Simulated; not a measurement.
## 1T-MnCl2 monolayer in a perpendicular field

Aim: how the 1T-MnCl2 monolayer screens a field along its normal, and what the field does to its bands. A positive field points along +c.

Program: an electronic-structure code. Level of theory: plane-wave DFT, PBE-D4, built-in PAW. Results are calculated unless marked as measured.

## Step 1: The starting structure

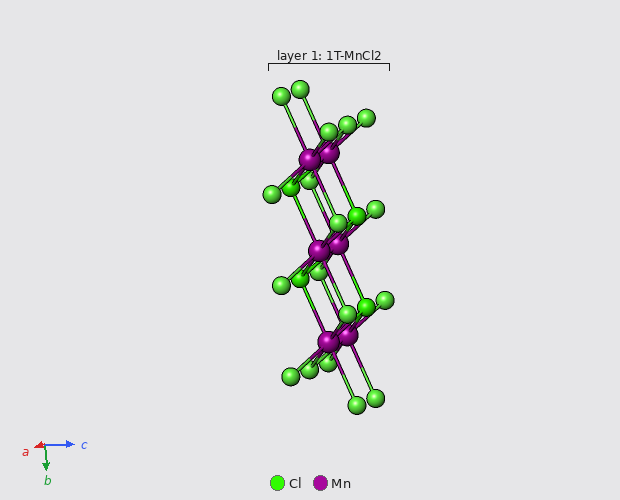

The starting structure, seen from the side, with the c axis across the page (chlorine green, manganese purple). 1×2×1 cells are drawn. Some periodic images of atoms are drawn too.

The cell holds 3 atoms: 2 Cl and 1 Mn. Cell: a = 3.720 Å, b = 3.720 Å, c = 34.959 Å, α = 90.0°, β = 90.0°, γ = 120.0°. Vacuum lies along c.

## Step 2: Relaxation

The starting cell is a guess, so the in-plane lattice and the atoms are relaxed first, with the slab cut off from its images along the normal.

File input.yaml:

```yaml
crystal:
  lattice:
    - [3.72, 0.0, 0.0]
    - [-1.86, 3.2216145021, 0.0]
    - [0.0, 0.0, 34.9587345402]
  atoms:
    - { symbol: Cl, position: [0.6666666667, 0.3333333333, 0.471985048] }
    - { symbol: Mn, position: [0.0, 0.0, 0.5], spin: 4.0 }
    - { symbol: Cl, position: [0.3333333333, 0.6666666667, 0.528014952] }
  periodic: [true, true, false]
magnetization:
  spin_polarized: true
kpoints:
  mp_grid: { grid: [12, 12, 1] }
hamiltonian:
  xc: pbe
  dispersion: d4
scf:
  occupations: { method: fermi_dirac, width: 0.05 }
  convergence: { dr2_threshold: 1.0e-09 }
relax:
  f_tol: 0.004
  max_steps: 90
  cell: {}
output:
  write_potential: true
  write_density: true
  volumetric_format: npy
```

The run is started by

```console
> dft run input.yaml --threads 2 --pin off --max-ram 3072MiB --backend cpu --events-out ev --progress --plain --runs-dir out
```

Numbers of over 12 decimals in the logs are rounded to 6 here.

What it wrote:

```text
Warning: relax.cell: scf.convergence.dr2_threshold = 1e-9 eV is looser than the 2.09773586623e-10 eV advised for a relaxation that steers and ends on the stress (1e-10 eV for each atom of the cell: 3, times the square of relax.cell.stress_2d_tol = 0.05 N/m over 12.0 Å (the atoms' height at the walk's start and 5 Å past either face), 4.181e-2 GPa, over a crystal's default 0.05). What an SCF threshold leaves in a stress goes as its square root, and in the free energy as the threshold itself, and one threshold admits the most on a small cell: [figures from the program's tests cut] Set scf.convergence.dr2_threshold to 2.09773586623e-10 eV or tighter. [rest of the remark cut]
Engine: dft, aarch64-unknown-linux-gnu
Pseudopotentials: kind: paw
Pseudopotential: Cl, paw, valence charge 7, recommended cutoff 420 eV (normal), Cl.paw
Pseudopotential: Mn, paw, valence charge 15, recommended cutoff 420 eV (normal), Mn.paw
Functional definition: PBE
  parameter kappa = 0.804
  parameter beta = 0.066725
  exchange = pbe_x(kappa = kappa, mu = beta*pi^2/3)
  correlation = pbe_c(beta = beta)
Crystal: 3 atoms, lattice volume = 418.960 Å³
Basis set: ecut = 420 eV, 8229 PW (Γ), exchange–correlation on 50×50×480 points (8 copies of the dense FFT grid, shifted against one another)
Bands: 21, of which v1, the nominal top of the filled ones, is band 15 counted from 1 (14 counted from 0)
Symmetry: 12 space group operations
Space group: P-3m1 (ITA 164), of the structure as read, at distance tolerance 7.5e-5 Å
Magnetic group: BNS 164.85 (UNI 1315), of the structure as read, at distance tolerance 7.5e-5 Å
k-points: 19 of 144
Non-local potential: Cl, projectors of the file, l = 0: 2, l = 1: 2, l = 2: 2
Non-local potential: Mn, projectors of the file, l = 0: 3, l = 1: 2, l = 2: 3, l = 3: 1
PAW form: soft (Blöchl's): semilocal exchange-correlation on the pseudo side does not see the compensation charge
PAW one-centre angular grid: Cl, 110 points (default); XC on 64 Gauss nodes
PAW one-centre angular grid: Mn, 590 points (default); XC on 64 Gauss nodes
Initial density: superposition of atomic densities (neutral atoms: chi_scale 0, normalization atom)
Starting moments: Σ|m| = 4 μB on 1 of 3 sites
Initial wavefunctions: pseudopotential atomic-orbital guess
Functional: x = pbe(κ = 0.804, μ = 0.219515), c = pbe(β = 0.066725)
iter 1 solved again at ethr=2.94e-3 eV; its pass at ethr=3.10e-3 eV (dr2=8.52e-1 eV) is discarded
SCF iter   1: F=—  HF=-6059.640012 eV  |F-HF|=—  |Δ(HF+E_count)|=         —  Δρ=1.94e-2 (↑1.94e-2 ↓1.27e-2)  dr2=8.38e-1  dr2_m=8.51e-1  M=4.976 μB ∫|m|=4.976 μB  β_m=0.30  ethr=2.94e-3  ⟨swp⟩=1.0  Hψ=7843  notcnv=0
Mixer restart at iter 1: flushing history
preconditioner: auto → Resta (q_TF=auto, 1.748 Å⁻¹)  ε∞=1.6  [insulator: Δε(μ)=0.130 eV  Ē_g=10.870 eV  σ=0.050 eV  W_gap=0.56  n_scr=18 (ndim 8)  ℏωp=8.3 eV  f_vac=0.831  D(μ)=0.43/eV (n_scr^D=4)  ε∞_Penn≈1.6  vacuum switching on, ρ_ref=8.6e-3 e/Å³]
spin=Collinear: Resta preconditioning applied to the charge; magnetization (m = ρ↑ − ρ↓) channel mixes plain (no charge-response kernel on spin).
SCF iter   2: F=—  HF=-6059.941791 eV  |F-HF|=—  |Δ(HF+E_count)|=   3.02e-1  Δρ=1.25e-2 (↑1.25e-2 ↓9.02e-3)  dr2=2.50e-1  dr2_m=3.95e-1  M=4.997 μB ∫|m|=4.997 μB  β_m=0.55  ethr=2.89e-3  ⟨swp⟩=4.1  Hψ=1588  notcnv=0  defer=9
SCF iter   3: F=—  HF=-6060.439871 eV  |F-HF|=—  |Δ(HF+E_count)|=         —  Δρ=2.25e-3 (↑2.25e-3 ↓1.16e-3)  dr2=2.03e-2  dr2_m=7.95e-3  M=5.000 μB ∫|m|=5.000 μB  β_m=0.55  ethr=8.64e-4  ⟨swp⟩=5.4  Hψ=2236  notcnv=0  defer=15
SCF iter   4: F=—  HF=-6060.468053 eV  |F-HF|=—  |Δ(HF+E_count)|=   2.82e-2  Δρ=7.56e-4 (↑7.56e-4 ↓3.85e-4)  dr2=2.71e-3  dr2_m=3.40e-4  M=5.000 μB ∫|m|=5.000 μB  β_m=0.51  ethr=6.99e-5  ⟨swp⟩=3.5  Hψ=1934  notcnv=0  defer=21
SCF iter   5: F=—  HF=-6060.467209 eV  |F-HF|=—  |Δ(HF+E_count)|=   8.44e-4  Δρ=2.83e-4 (↑2.83e-4 ↓2.48e-4)  dr2=6.43e-4  dr2_m=1.40e-4  M=5.000 μB ∫|m|=5.000 μB  β_m=0.58  ethr=9.36e-6  ⟨swp⟩=3.1  Hψ=1905  notcnv=0  defer=20
SCF iter   6: F=—  HF=-6060.468249 eV  |F-HF|=—  |Δ(HF+E_count)|=   1.04e-3  Δρ=1.11e-4 (↑8.10e-5 ↓1.11e-4)  dr2=5.49e-5  dr2_m=2.14e-5  M=5.000 μB ∫|m|=5.000 μB  β_m=0.69  ethr=2.22e-6  ⟨swp⟩=3.5  Hψ=1689  notcnv=0  defer=20
SCF iter   7: F=—  HF=-6060.468393 eV  |F-HF|=—  |Δ(HF+E_count)|=   1.44e-4  Δρ=3.13e-5 (↑2.55e-5 ↓3.13e-5)  dr2=6.43e-6  dr2_m=1.82e-6  M=5.000 μB ∫|m|=5.000 μB  β_m=0.62  ethr=1.89e-7  ⟨swp⟩=3.1  Hψ=1502  notcnv=0  defer=22
SCF iter   8: F=—  HF=-6060.468400 eV  |F-HF|=—  |Δ(HF+E_count)|=   7.49e-6  Δρ=8.28e-6 (↑4.65e-6 ↓8.28e-6)  dr2=1.88e-7  dr2_m=1.28e-7  M=5.000 μB ∫|m|=5.000 μB  β_m=0.76  ethr=2.22e-8  ⟨swp⟩=2.8  Hψ=1437  notcnv=0  defer=22
SCF iter   9: F=—  HF=-6060.468400 eV  |F-HF|=—  |Δ(HF+E_count)|=   4.17e-7  Δρ=1.43e-6 (↑9.11e-7 ↓1.43e-6)  dr2=3.17e-9  dr2_m=4.07e-9  M=5.000 μB ∫|m|=5.000 μB  β_m=0.87  ethr=6.48e-10  ⟨swp⟩=3.2  Hψ=1751  notcnv=0  defer=22
SCF iter  10: F=—  HF=-6060.468400 eV  |F-HF|=—  |Δ(HF+E_count)|=   1.47e-8  Δρ=1.35e-7 (↑1.35e-7 ↓9.28e-8)  dr2=3.52e-11  dr2_m=3.84e-11  M=5.000 μB ∫|m|=5.000 μB  β_m=0.90  ethr=1.09e-11  ⟨swp⟩=3.8  Hψ=1868  notcnv=0  defer=22
SCF iter  11: F=-6060.468400 eV  HF=-6060.468400 eV  |F-HF|=9.09e-13  |Δ(HF+E_count)|=  8.99e-10  Δρ=3.07e-8 (↑3.07e-8 ↓2.88e-8)  dr2=2.98e-12  dr2_m=2.69e-12  M=5.000 μB ∫|m|=5.000 μB  ethr=1.00e-12  ⟨swp⟩=6.9  Hψ=4911  notcnv=0
SCF 1 converged in 11 iterations: F = -6060.468400 eV  dr2 = 2.98e-12
  greatest PAW one-centre occupation: 1.004 electrons in one spin orbital (limit 2), on the Mn atom at site 1 (counted from 0), in its partial waves of l = 1
relax step   1: F+E_penalty+E_count = -6060.46840043 eV  Δ(F+E_penalty+E_count) = +0.000e0 eV  max|allowed force component| = 3.211e0 eV/Å  Δτ_max = 0.0000 Å  P = +8.851 N/m  Ω = 418.960 Å³  fix = [c, alpha, beta]  reactions: c +0.000 N/m  (11 SCF iters, accepted)
Crystal: 3 atoms, lattice volume = 421.687 Å³
Basis set: ecut = 420 eV, 8265 PW (Γ), exchange–correlation on 50×50×480 points (8 copies of the dense FFT grid, shifted against one another)
Initial density: handed on by an earlier stage of this run
Starting moments: Σ|m| = 4 μB on 1 of 3 sites; this step starts from the density that it was given
Initial wavefunctions: those handed on with the density
iter 1 solved again at ethr=2.36e-4 eV; its pass at ethr=3.10e-3 eV (dr2=6.85e-2 eV) is discarded
[...]
relax step   4: F+E_penalty+E_count = -6061.63780345 eV  Δ(F+E_penalty+E_count) = -9.167e-3 eV  max|allowed force component| = 5.155e-3 eV/Å  Δτ_max = 0.0411 Å  P = -0.115 N/m  Ω = 407.522 Å³  energy of the carried Pulay correction = +3.158e-4 eV  fix = [c, alpha, beta]  reactions: c -0.000 N/m  (9 SCF iters, accepted)
[...]
relax step   5: F+E_penalty+E_count = -6061.63802227 eV  Δ(F+E_penalty+E_count) = -2.188e-4 eV  max|allowed force component| = 7.729e-3 eV/Å  Δτ_max = 0.0043 Å  P = -0.080 N/m  Ω = 406.383 Å³  energy of the carried Pulay correction = +3.477e-4 eV  fix = [c, alpha, beta]  reactions: c -0.000 N/m  (7 SCF iters, accepted)
[...]
relax step   6: F+E_penalty+E_count = -6061.63811597 eV  Δ(F+E_penalty+E_count) = -9.370e-5 eV  max|allowed force component| = 1.000e-3 eV/Å  Δτ_max = 0.0006 Å  P = -0.007 N/m  Ω = 405.464 Å³  energy of the carried Pulay correction = +3.735e-4 eV  fix = [c, alpha, beta]  reactions: c -0.000 N/m  (7 SCF iters, accepted)
Initial wavefunctions: pseudopotential atomic-orbital guess (no wavefunctions were taken with the density)
iter 1 solved again at ethr=2.15e-6 eV; its pass at ethr=3.10e-3 eV (dr2=6.24e-4 eV) is discarded
SCF iter   1: F=—  HF=-6061.637726 eV  |F-HF|=—  |Δ(HF+E_count)|=         —  Δρ=1.30e-5 (↑6.91e-6 ↓1.30e-5)  dr2=3.90e-7  dr2_m=1.51e-7  M=5.000 μB ∫|m|=5.000 μB  β_m=0.65  ethr=2.15e-6  ⟨swp⟩=4.4  Hψ=9673  notcnv=0
eigensolver tolerance schedule: the retry pair's looser diagonalisation over-reported the residual by 1598.00 of it (diagonalisation noise at an unbounded share of the residual, at the tolerance the schedule requests for it); recorded, not acted on — ethr = c·dr2/N_el stays at c = 1.0e-1
spin=Collinear: Resta preconditioning applied to the charge; magnetization (m = ρ↑ − ρ↓) channel mixes plain (no charge-response kernel on spin).
SCF iter   2: F=—  HF=-6061.637773 eV  |F-HF|=—  |Δ(HF+E_count)|=   4.75e-5  Δρ=4.51e-6 (↑4.51e-6 ↓4.03e-6)  dr2=6.27e-8  dr2_m=3.23e-8  M=5.000 μB ∫|m|=5.000 μB  β_m=0.59  ethr=1.35e-9  ⟨swp⟩=4.2  Hψ=2157  notcnv=0
SCF iter   3: F=—  HF=-6061.637773 eV  |F-HF|=—  |Δ(HF+E_count)|=   2.16e-7  Δρ=1.96e-6 (↑7.42e-7 ↓1.96e-6)  dr2=1.51e-8  dr2_m=4.77e-9  M=5.000 μB ∫|m|=5.000 μB  β_m=0.65  ethr=2.16e-10  ⟨swp⟩=2.4  Hψ=1334  notcnv=0
SCF iter   4: F=—  HF=-6061.637773 eV  |F-HF|=—  |Δ(HF+E_count)|=   7.17e-8  Δρ=1.64e-6 (↑1.64e-6 ↓1.03e-6)  dr2=2.57e-9  dr2_m=5.80e-9  M=5.000 μB ∫|m|=5.000 μB  β_m=0.82  ethr=5.19e-11  ⟨swp⟩=2.8  Hψ=1601  notcnv=0
SCF iter   5: F=—  HF=-6061.637773 eV  |F-HF|=—  |Δ(HF+E_count)|=   2.37e-8  Δρ=5.32e-7 (↑1.24e-7 ↓5.32e-7)  dr2=2.91e-9  dr2_m=2.08e-10  M=5.000 μB ∫|m|=5.000 μB  β_m=0.78  ethr=8.85e-12  ⟨swp⟩=2.7  Hψ=1478  notcnv=0
SCF iter   6: F=—  HF=-6061.637773 eV  |F-HF|=—  |Δ(HF+E_count)|=  8.69e-10  Δρ=2.22e-7 (↑2.22e-7 ↓1.71e-7)  dr2=6.96e-10  dr2_m=8.62e-12  M=5.000 μB ∫|m|=5.000 μB  β_m=0.68  ethr=8.85e-12  ⟨swp⟩=2.7  Hψ=1566  notcnv=0
iter 7 met the thresholds in force, and the SCF goes on: an eigenvalue changes by 0.12 meV, over its tolerance of 0.06 meV (output.eigenvalues, Limitations)
SCF iter   7: F=-6061.637773 eV  HF=-6061.637773 eV  |F-HF|=3.37e-10  |Δ(HF+E_count)|=  9.26e-10  Δρ=1.75e-7 (↑7.00e-8 ↓1.75e-7)  dr2=3.30e-10  dr2_m=1.13e-11  M=5.000 μB ∫|m|=5.000 μB  β_m=0.75  ethr=2.40e-12  ⟨swp⟩=10.2  Hψ=5784  notcnv=0
SCF iter   8: F=-6061.637773 eV  HF=-6061.637773 eV  |F-HF|=1.36e-11  |Δ(HF+E_count)|=  6.37e-11  Δρ=2.66e-8 (↑9.09e-9 ↓2.66e-8)  dr2=6.78e-12  dr2_m=3.65e-13  M=5.000 μB ∫|m|=5.000 μB  ethr=1.14e-12  ⟨swp⟩=5.9  Hψ=3894  notcnv=0
SCF 7 converged in 8 iterations: F = -6061.637773 eV  dr2 = 6.78e-12
relax step   7: F+E_penalty+E_count = -6061.63777343 eV  Δ(F+E_penalty+E_count) = +3.425e-4 eV  max|allowed force component| = 1.057e-3 eV/Å  Δτ_max = 0.0000 Å  P = -0.008 N/m  Ω = 405.464 Å³  fix = [c, alpha, beta]  reactions: c -0.000 N/m  stress off target by 7.98e-3 N/m on what of the cell is left free  SCF on the basis re-selected at this cell (its energy is not comparable with the rows above)  (8 SCF iters)
basis re-selected at this cell: Δ(F+E_penalty+E_count) = +3.425e-4 eV, ΔP = -0.001 N/m vs the last step (what re-selecting the basis moved, of the pressure what is left beyond the Pulay correction that the steps carried, after the strain that the cell walked since its last selection, with what the two solves' SCF thresholds leave and, on support functions, any second-order correction that the steps lacked; it is no m [...]
WARN: The output density's exchange-correlation potential varies sharply where the density is thin. Do not read a vacuum level from v_tot or v_xc, or from such a field of the output density. On a cell that repeats whose density bears no net charge and no dipole along the vacuum's axis use v_es (v_loc + v_h of the components); under efield.dipole_correction with no amplitude use v_es + v_field, which holds any externa [...]
SCF converged after 8 iterations
an eigenvalue changed by more than its tolerance at an iteration that met the thresholds in force, so the SCF went on 1 time: the last check found none over its tolerance
Magnetization: 5.0000 μB (17.0000 up, 12.0000 down)
Absolute magnetization: 5.0001 μB (∫|ρ↑−ρ↓|, with the PAW one-centre terms)
Spin contamination: 0.0060 ħ² per cell (⟨S²⟩ above its minimum at these occupations)
Per-site moments (μB) at R_I (Å): [(0.118951, 1.045043), (4.369334, 1.045043), (0.118951, 1.045043)]
Free energy (F): -6061.637773 eV
Harris-Foulkes:  -6061.637773 eV  (|F-HF|=1.36e-11)
Internal energy: -6061.637773 eV  (E = F + TS)
E sigma→0 (E₀):  -6061.637773 eV
Fermi energy:    -5.409936 eV
--- Per-component energies (eV) ---
  E_band       = -730.267694
  E_kinetic    = 620.472728
  E_local      = -52095.852515  (includes V_loc(G=0)·N_el)
  E_nonlocal   = 311.530373
  E_hartree    = 25561.571338
  E_xc         = -324.274333
  E_vxc        = -384.603862  (∫ρ·V_xc dr)
  E_paw        = -2626.933269  (= ΣΔE_a)
  E_vpaw       = -304.957534  (= ΣTr[D̂ρ^β])
  E_aug_tail   = 0.000169  (compensation charges beyond the density's cutoff)
  E_ewald      = 22492.423341
  E_disp       = -0.575605  (pairwise vdW)
  E_smearing   = -0.000000  (= −TS)
  E_closure    = -0.000000  (closes the sum)
  Σ components = -6061.637773   (vs F -6061.637773, Δ=0.00e0)
--- Forces (eV/Å), atoms counted from 1 ---
  atom   1  Cl     0.00000000    -0.00000000    -0.00105657
  atom   2  Mn     0.00000000     0.00000000     0.00000000
  atom   3  Cl     0.00000000     0.00000000     0.00105657
  max |Σ_I F_I| component: 3.24e-17 eV/Å
--- 2D stress c σ (N/m, compression-positive) ---
       -0.007976       0.000000      -0.000000
       -0.000000      -0.007976      -0.000000
       -0.000000      -0.000000      -0.000000
  P = ½ c Tr σ = -0.0080 N/m
--- Band table (eV; the first three rows and the last of 38) ---
  k-point 0 ↑: bands = [... 11 lower, -8.3896, -8.3552, -8.3552, -7.9165, -6.2686, -6.2686, -2.5290, -1.1412, ... 2 higher]
  k-point 1 ↑: bands = [... 11 lower, -8.6337, -8.2353, -8.1098, -7.8074, -6.4081, -6.2987, -2.2968, -0.8748, ... 2 higher]
  k-point 2 ↑: bands = [... 11 lower, -8.5646, -8.2323, -7.9362, -7.7088, -6.6612, -6.3600, -1.7336, -0.3677, ... 2 higher]
  k-point 18 ↓: bands = [... 11 lower, -9.0502, -3.9539, -3.7748, -3.7748, -3.0815, -3.0815, 0.6582, 1.8841, ... 2 higher]
  the weakly bound empty levels are not read free of the cell's end (no_gap_told)
--- Relaxed structure (6 steps of the walk, 6 accepted, 1 SCFs on fresh bases) ---
  F+E_penalty+E_count = -6061.63777343 eV   max|allowed force component| = 1.057e-3 eV/Å   (the final SCF, on the basis selected at the relaxed cell)
  cell:  # Å, volume = 405.4641 Å³
    - [3.659595, 0.0, 0]
    - [-1.829797, 3.169302, 0]
    - [0, 0, 34.9587345402]
  atoms:
    - { symbol: Cl, position: [0.666667, 0.333333, 0.460013] }
    - { symbol: Mn, position: [0, 0, 0.5] }
    - { symbol: Cl, position: [0.333333, 0.666667, 0.539987] }
```

Wall time 59 s (2 threads of Arm Neoverse V2, shared host); peak memory 0.79 GiB; 1.9 min of CPU time.

Relaxation path:

| step | energy less that of the first step (eV) | largest force component (eV/Å) | volume (Å³) |
| --- | --- | --- | --- |
| 1 | 0.0000 | 3.2105 | 418.96 |
| 2 | -0.9038 | 1.3758 | 421.69 |
| 3 | -1.1602 | 0.2181 | 411.84 |
| 4 | -1.1694 | 0.0052 | 407.52 |
| 5 | -1.1696 | 0.0077 | 406.38 |
| 6 | -1.1697 | 0.0010 | 405.46 |
| 7* | -1.1694 | 0.0011 | 405.46 |

Relaxation steps marked * repeat the geometry before them on a plane-wave basis chosen anew for their cell, so energy and pressure can jump there.

The run keeps the 12 symmetry operations that it works with, so distortions that break them were not tested.

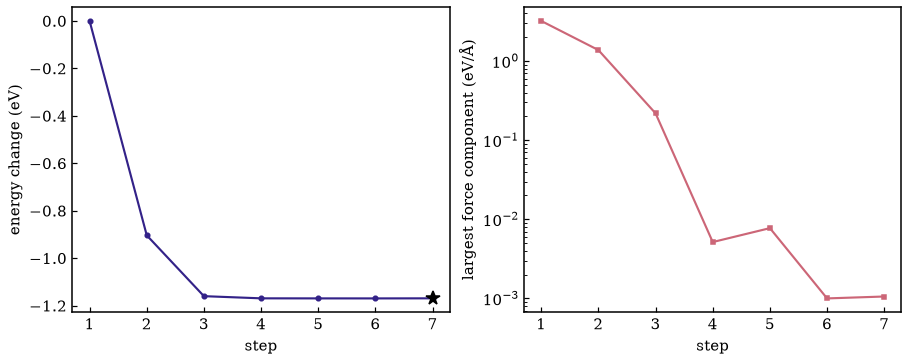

Energy and largest force along the relaxation. Stars mark steps on a basis chosen anew.

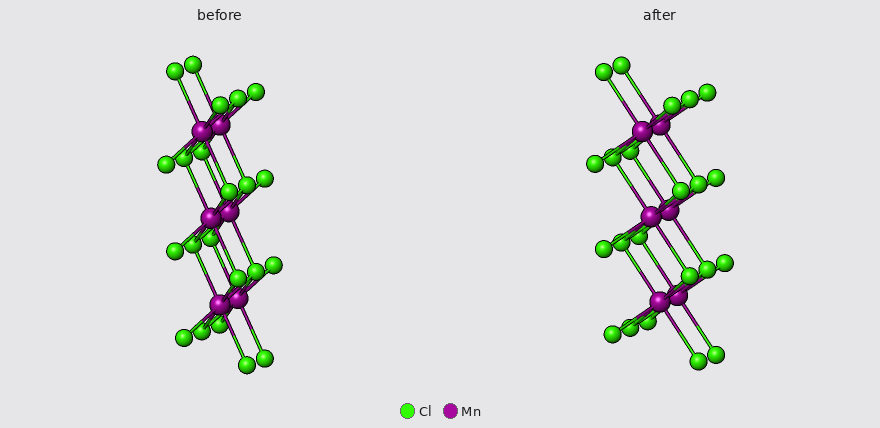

The structure before and after the relaxation, drawn at the same scale.

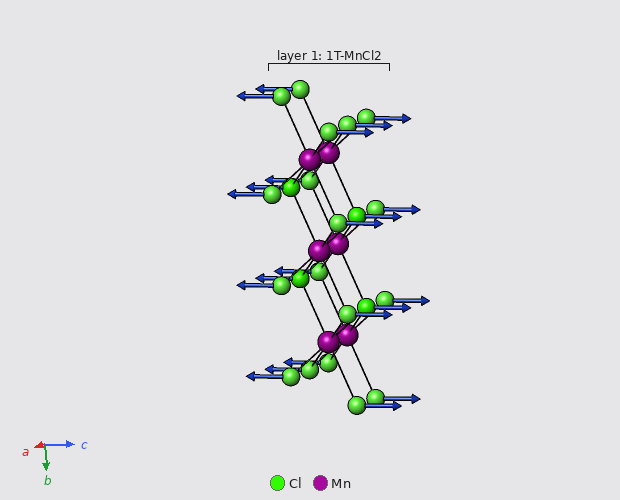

Displacements in the relaxation, exaggerated, measured against the changing cell; the longest in the cell stands for 0.42 Å. 1×2×1 cells are drawn. Some periodic images of atoms are drawn too.

| cell as run | before | after | change |
| --- | --- | --- | --- |
| a (Å) | 3.720 | 3.660 | -1.6 % |
| b (Å) | 3.720 | 3.660 | -1.6 % |

The atoms that moved most (Å, along periodic axes as changes of fractional coordinates times the final cell, across vacuum about the mean position):

| atom | dx | dy | dz | length |
| --- | --- | --- | --- | --- |
| Cl3 | 0.000 | 0.000 | 0.419 | 0.419 |
| Cl1 | 0.000 | 0.000 | -0.419 | 0.419 |

The relaxed structure:

```xyz
3
Lattice="3.6596 0.0000 0.0000 -1.8298 3.1693 0.0000 0.0000 0.0000 34.9587" Properties=species:S:1:pos:R:3
Cl    1.8298    1.0564   16.0815
Mn    0.0000    0.0000   17.4794
Cl    0.0000    2.1129   18.8773
```

Numbers from this step:

* total moment: 5.000 μB
* site moments: 0.1190, 4.369, 0.1190 μB

Site moment by atom:

| atom | site moment (μB) |
| --- | --- |
| Cl1 | 0.12 |
| Mn2 | 4.37 |
| Cl3 | 0.12 |

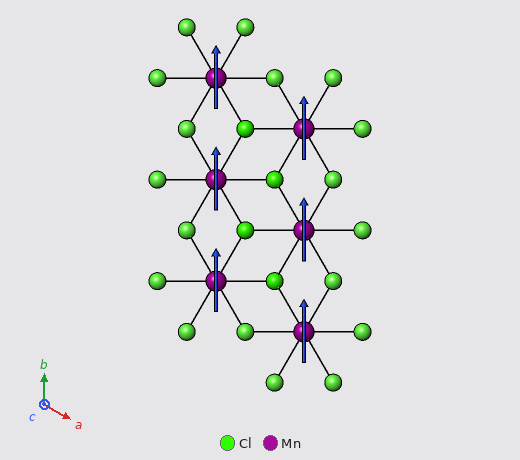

Site moment as arrows, the longest 4.37 μB. Up and down stand for the sign. Arrows give size and sign along the axis of quantisation, drawn up and down the page. 1×2×1 cells are drawn. Some periodic images of atoms are drawn too.

The lattice constant a goes from 3.720 to 3.660 Å.

(Continued in part 2 of 3.)

[Logs are printed without paths, hosts, clocks, repeated set-up lines and the standing remarks that a program may print on its own settings, such as how far it seeks lower states.]

[Hosts, paths, dates, database ids (printed as entryN), source tags and the programs' standing remarks are cut or masked in the printed files.]

[Maps of the electrostatic potential energy from the program leave out the sawtooth potential of an applied field or a dipole correction, so their vacuum need not be flat; planar profiles and work functions include it.]
